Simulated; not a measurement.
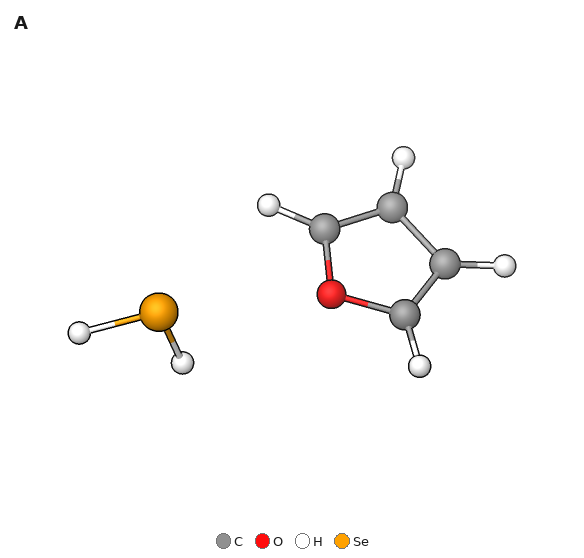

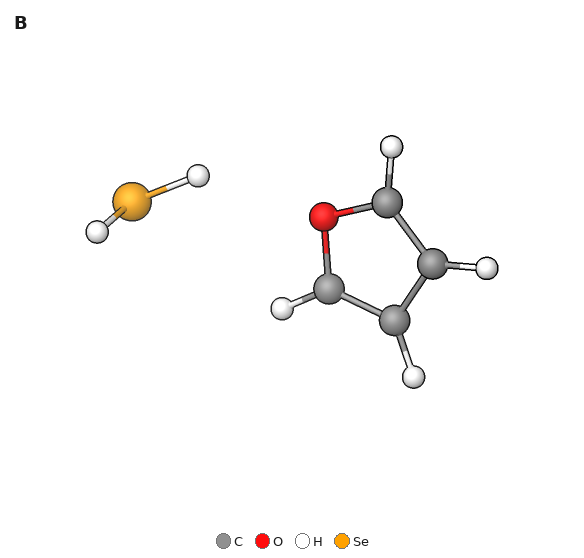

2 stationary structures of one formula. Geometries: PBE0-D4/def2-TZVP. Electronic energies: RHF-CCSD(T) (frozen core)/def2-SVP, without zero-point energy.

Question: How are they related?

Answer: They are conformers of C4H6OSe: `[SeH2].c1ccoc1`.

Question: Which is lowest in energy, and by how much?

Answer: B is lowest (a minimum); A lies 1.9 kJ/mol above it (a minimum).

Give E(B) − E(A) in kJ/mol at these levels too: B97M-V/def2-TZVPPD; RHF-MP2 (frozen core)/def2-QZVPPD; r2SCAN-D4/def2-TZVPPD; B3LYP-D4/def2-TZVPPD; ωB97M-V/def2-SVP; ωB97X-V/def2-TZVPPD; revPBE-D4/def2-TZVPPD; PBE0-D4/def2-TZVPPD.

| level | E(B) − E(A) (kJ/mol) |
| --- | --- |
| B97M-V/def2-TZVPPD | +0.2 |
| RHF-MP2 (frozen core)/def2-QZVPPD | +0.1 |
| r2SCAN-D4/def2-TZVPPD | −0.1 |
| B3LYP-D4/def2-TZVPPD | +0.5 |
| ωB97M-V/def2-SVP | −1.3 |
| ωB97X-V/def2-TZVPPD | 0.0 |
| revPBE-D4/def2-TZVPPD | +0.6 |
| PBE0-D4/def2-TZVPPD | −0.3 |

Time and hardware: 18 timed runs behind this (inputs of 12 atoms) took 2.5 to 11 s of wall time each (median 6 s), on 2 threads of AMD EPYC 7R13, plus one NVIDIA H100 GPU for 16 of the runs. The hosts and some GPUs were shared, and the program was a development build.
